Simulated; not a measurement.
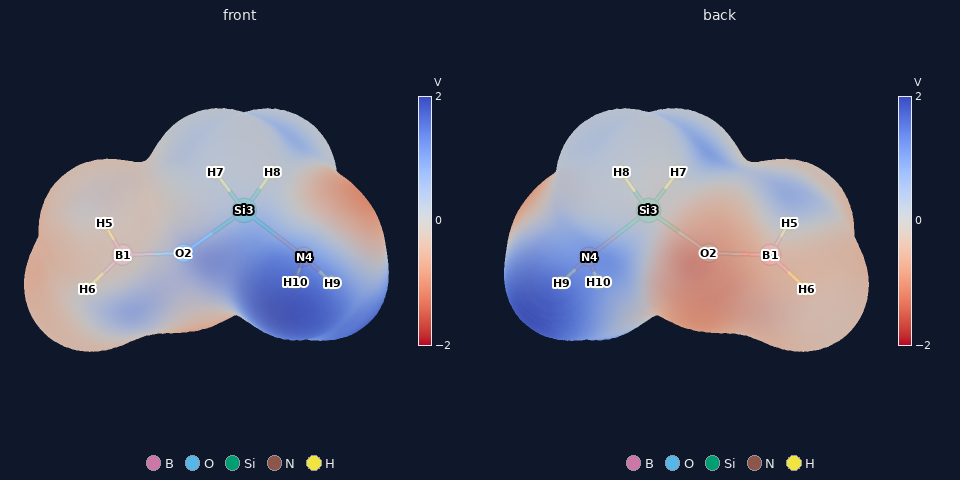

Figure 1: BH6NOSi (SMILES BO[SiH2]N). The electrostatic potential painted on the density surface at 0.002 e/bohr³, seen from the front and from behind; the colour scale runs from red (negative) to blue (positive).

Theory: RKS LDA/cc-pVDZ.

```csv
atom,x (Å),y (Å),z (Å)
B,-1.7612,1.0079,0.0490
O,-0.8201,0.3125,-0.6160
Si,0.8360,0.1219,-0.1937
N,1.2922,-1.5060,0.1214
H,-1.4726,1.6050,1.0845
H,-2.8933,1.0127,-0.4155
H,1.0719,0.9379,1.0514
H,1.5887,0.5852,-1.4086
H,1.2806,-2.1776,-0.6549
H,0.9609,-1.9507,0.9854
```

> Which sites attract a positive test charge, and which a negative one?

A positive charge is drawn to the negative regions and a negative charge to the positive ones. The most negative region (about −1.1 V) lies over O2, the most positive (about +1.9 V) over H9 and H10. O2 is a likely acceptor of a hydrogen bond.

Time and hardware: the LDA/cc-pVDZ relaxation behind this (10 atoms in its input) took 32 s of wall time on one thread of Arm Neoverse V2. The host was shared, so the time is rough. The program was a development build.
